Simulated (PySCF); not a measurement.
**C$_{4}$H$_{8}$F$_{3}$NSi$_{2}$: NMR shielding calculation**

System: C$_{4}$H$_{8}$F$_{3}$NSi$_{2}$, SMILES C#CC[SiH2]N[SiH2]C(F)(F)F.
Method: GIAO PBE0/pcSseg-1 NMR shielding, non-relativistic, gas phase (PySCF 2.14.0).

The geometry comes from this level: GFN2-xTB. It belongs to a series of runs on one base structure; here: SiH2 inserted into a C-N bond. Figures and captions count atoms from 1; the log counts them from 0 in places.

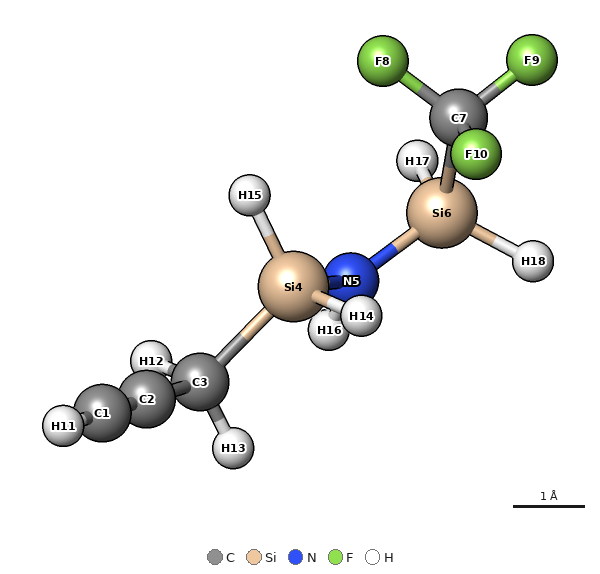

The structure as given in the input (ball-and-stick view, seen at a tilt; atoms are numbered from 1 in the order of the input). Bond lengths as drawn: C–C 1.20 to 1.44 Å, C–F 1.35 Å, C–H 1.05 to 1.09 Å, C–Si 1.91 to 1.93 Å, H–N 1.01 Å, H–Si 1.46 Å and N–Si 1.71 to 1.76 Å.

Input file
```
{"job": {"kind": "nmr", "xc": "PBE0", "basis": "pcSseg-1"}, "charge": 0, "multiplicity": 1}
C      4.272868     0.513151     0.581943
C      3.256128    -0.115211     0.520405
C      2.028822    -0.866296     0.442914
Si     0.591749     0.205739    -0.216726
N     -0.761846    -0.925822    -0.265483
Si    -2.398700    -0.746702    -0.732853
C     -2.630310     1.164738    -0.908098
F     -2.463188     1.831093     0.252353
F     -3.866332     1.489281    -1.341810
F     -1.775555     1.734067    -1.784688
H      5.168326     1.055684     0.639423
H      1.792869    -1.248536     1.439254
H      2.191699    -1.728889    -0.208517
H      0.878593     0.675912    -1.571256
H      0.274086     1.284739     0.714991
H     -0.513421    -1.875346    -0.035037
H     -3.331486    -1.155142     0.314259
H     -2.723062    -1.286142    -2.052674
```

The first line tells a small driver script what to run in PySCF; the rest is the geometry in Å.

Hardware: 1 CPU thread, shared host.

Launched with:
```bash
OMP_NUM_THREADS=1 python <driver script> task.json out
```

The program's output
```
coarse grid: 16872 points
cycle   1  E = -1089.3917098498  dE =  1.254e+00  |g| = 9.676e-01  |ddm| = 4.046e+00
cycle   2  E = -1089.2391554095  dE =  1.526e-01  |g| = 1.390e+00  |ddm| = 1.451e+00
cycle   3  E = -1089.5618299768  dE = -3.227e-01  |g| = 9.289e-02  |ddm| = 8.204e-01
cycle   4  E = -1089.5634384950  dE = -1.609e-03  |g| = 4.058e-02  |ddm| = 1.182e-01
cycle   5  E = -1089.5637391401  dE = -3.006e-04  |g| = 2.220e-02  |ddm| = 4.327e-02
cycle   6  E = -1089.5638516627  dE = -1.125e-04  |g| = 5.102e-03  |ddm| = 1.783e-02
cycle   7  E = -1089.5638579593  dE = -6.297e-06  |g| = 1.293e-03  |ddm| = 4.365e-03
final grid: 157464 points
cycle   8  E = -1089.6398980374  dE = -5.052e-05  |g| = 7.248e-03  |ddm| = 3.432e-02
cycle   9  E = -1089.6398926864  dE =  5.351e-06  |g| = 9.390e-03  |ddm| = 1.185e-02
cycle  10  E = -1089.6399089259  dE = -1.624e-05  |g| = 9.162e-04  |ddm| = 6.065e-03
cycle  11  E = -1089.6399090783  dE = -1.524e-07  |g| = 3.715e-04  |ddm| = 1.008e-03
cycle  12  E = -1089.6399091014  dE = -2.304e-08  |g| = 2.017e-04  |ddm| = 3.581e-04
cycle  13  E = -1089.6399091109  dE = -9.498e-09  |g| = 3.532e-05  |ddm| = 1.527e-04
cycle  14  E = -1089.6399091111  dE = -2.510e-10  |g| = 1.251e-05  |ddm| = 3.518e-05
```

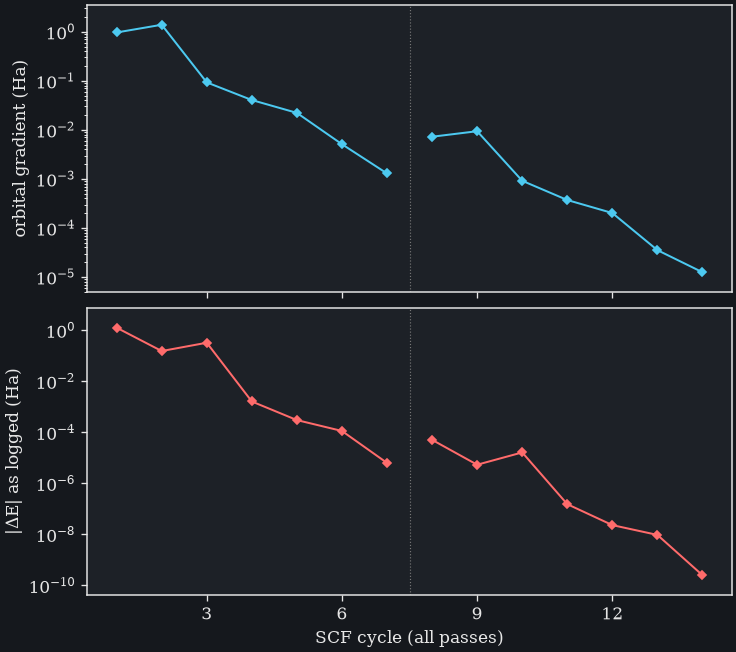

Convergence of the self-consistent field: orbital gradient and size of the energy change against the SCF cycle. The dotted line marks the change from a coarse to the final integration grid. The first 7 cycles use a coarse grid, the final grid takes over at cycle 8, and the field converges after 14 cycles in all.

```
converged SCF energy = -1089.6399091111

GIAO shielding tensors (ppm)
atom      isotropic    diamagn.    paramagn.     s11        s22        s33       span
  0 C      113.269     256.875    -143.606     37.140     41.773    260.893    223.753
  1 C      104.613     257.283    -152.670      7.203     10.893    295.744    288.541
  2 C      182.217     255.755     -73.538    165.921    176.829    203.900     37.979
  3 Si     379.954     881.807    -501.853    354.925    378.110    406.828     51.903
  4 N      268.934     327.628     -58.694    233.230    271.751    301.822     68.591
  5 Si     391.257     879.292    -488.035    349.210    389.059    435.502     86.292
  6 C       47.778     248.915    -201.137     44.468     45.858     53.007      8.539
  7 F      242.647     477.161    -234.514    141.803    258.172    327.967    186.164
  8 F      247.063     467.727    -220.664    146.269    263.338    331.581    185.312
  9 F      244.283     477.817    -233.533    144.031    262.290    326.529    182.498
 10 H       30.462      33.819      -3.357     24.977     25.143     41.267     16.291
 11 H       29.727      29.729      -0.002     24.139     29.747     35.295     11.156
 12 H       29.823      28.589       1.234     24.131     29.946     35.392     11.261
 13 H       26.676      31.191      -4.515     22.598     26.646     30.783      8.184
 14 H       26.651      31.937      -5.286     22.315     27.282     30.355      8.040
 15 H       32.897      33.883      -0.986     22.602     31.735     44.354     21.752
 16 H       26.821      27.694      -0.874     23.370     24.784     32.309      8.939
 17 H       26.787      27.416      -0.629     23.234     24.829     32.297      9.062
```

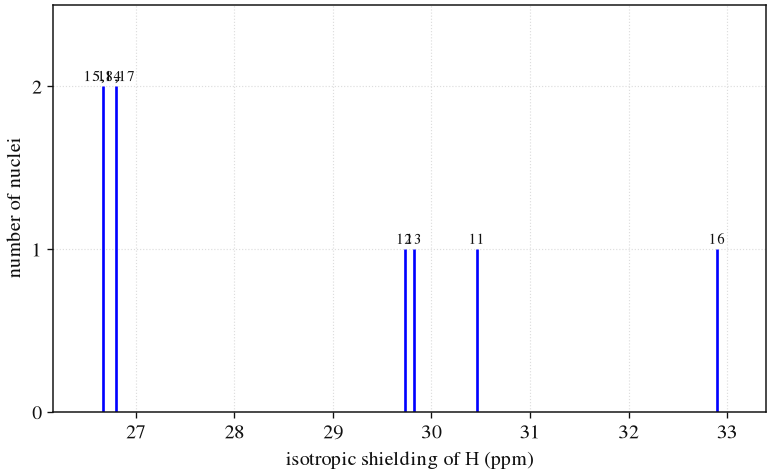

Isotropic shieldings of the hydrogen nuclei in this fixed geometry, labelled by atom number; shielding grows to the right, so chemical shift grows to the left. The least shielded is H15 (26.7 ppm), the most shielded H16 (32.9 ppm).

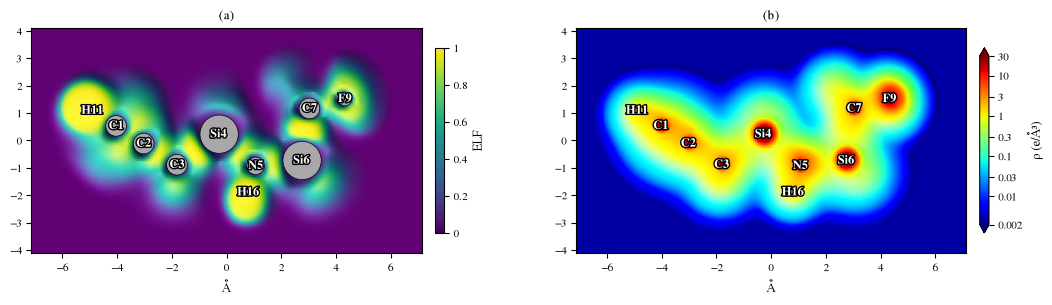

(a) electron localisation function; (b) total electron density on the plane of atoms Si4, N5 and H16. Grey discs, where drawn, cover atomic cores. The section cuts through C, Si, N, F and H sites. C–C (1.20 Å): ρ is about 2.7 e/Å³ halfway; the ELF peaks at about 0.85 between the atoms; a multiple bond by its length, whose ELF region spreads away from the axis. C–Si (1.91 Å): ρ at the midpoint is about 0.91 e/Å³; the ELF peaks at about 0.95 between the atoms (a shared electron pair). N–H (1.01 Å): ρ is about 2.8 e/Å³ halfway, with its minimum of 2.2 e/Å³ about 0.8 Å from N; the ELF climbs to about 1 towards the hydrogen, as it does in any bond to H (a covalent bond by its length).

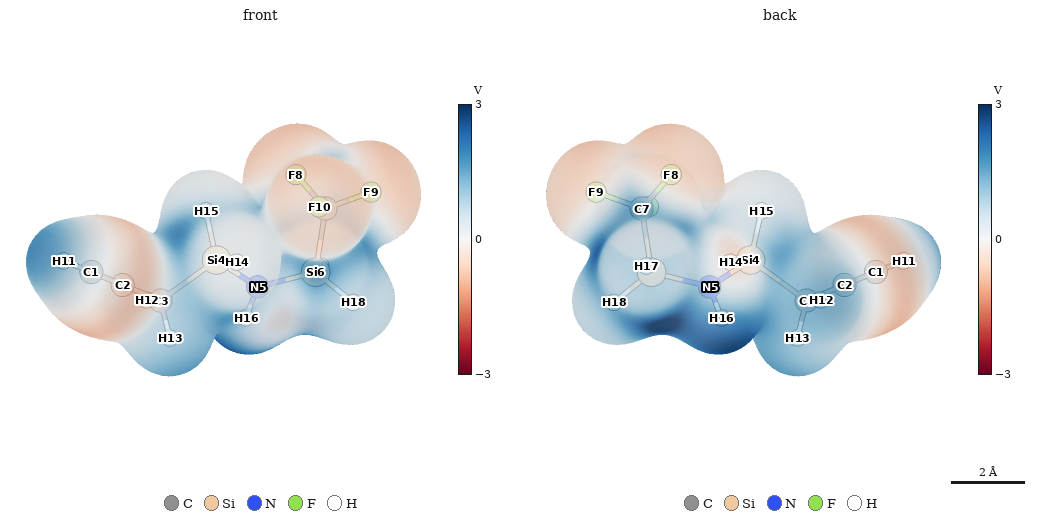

The molecular electrostatic potential painted on the density surface at 0.004 e/bohr³, seen at a tilt and from behind; red is negative and blue positive.

Summary

```csv
quantity,value
outcome,converged
total energy,−1089.639909 hartree
HOMO,−7.62 eV
LUMO,−0.13 eV
dipole moment,3.34 D
"isotropic shielding, C",47.8 to 182.2 ppm
"isotropic shielding, Si",380.0 to 391.3 ppm
"isotropic shielding, N",268.9 ppm
"isotropic shielding, F",242.6 to 247.1 ppm
"isotropic shielding, H",26.7 to 32.9 ppm
wall time,72 s
peak memory,1 GiB
```

Hardware used: one thread of Arm Neoverse V1. The machine was shared with other jobs.
